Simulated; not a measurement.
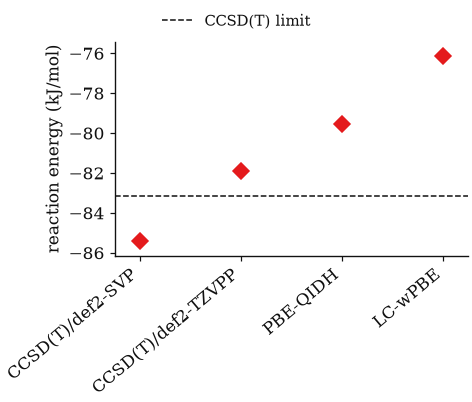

Electronic reaction energy of GeHClF₂ ([F][GeH]([F])[Cl]) + CH₅B (BC) → CH₄ClFGe ([CH3][GeH]([F])[Cl]) + BH₂F (BF) (SMILES in brackets) at several levels (functionals in def2-TZVPP unless a basis is named), isolated molecules at PBE0-D4 triple-zeta geometries, minima by their frequencies, no zero-point or thermal terms. The line is frozen-core CCSD(T) at the basis limit (MP2 extrapolated from triple and quadruple zeta, plus CCSD(T) less MP2 in a smaller set). PBE-QIDH holds a correlation term that converges slowly with the basis, so part of the distance to the limit is basis error. No dispersion term is added to PBE-QIDH. The distance of CCSD(T)/def2-SVP and CCSD(T)/def2-TZVPP to the limit includes basis error.

What range do the values span, the line included?

Answer. From −85.4 kJ/mol (CCSD(T)/def2-SVP) to −76.2 kJ/mol (LC-wPBE).

Give the values.

Answer.
```
             level  kJ/mol  less CCSD(T) limit
  CCSD(T)/def2-SVP   −85.4                −2.3
CCSD(T)/def2-TZVPP   −81.9                 1.3
          PBE-QIDH   −79.5                 3.6
           LC-wPBE   −76.2                 7.0
     CCSD(T) limit   −83.1                 0.0
```

Caveats: no scalar relativity up to krypton; outer-core shells are correlated without core-valence functions, which makes the correlated values less sure.
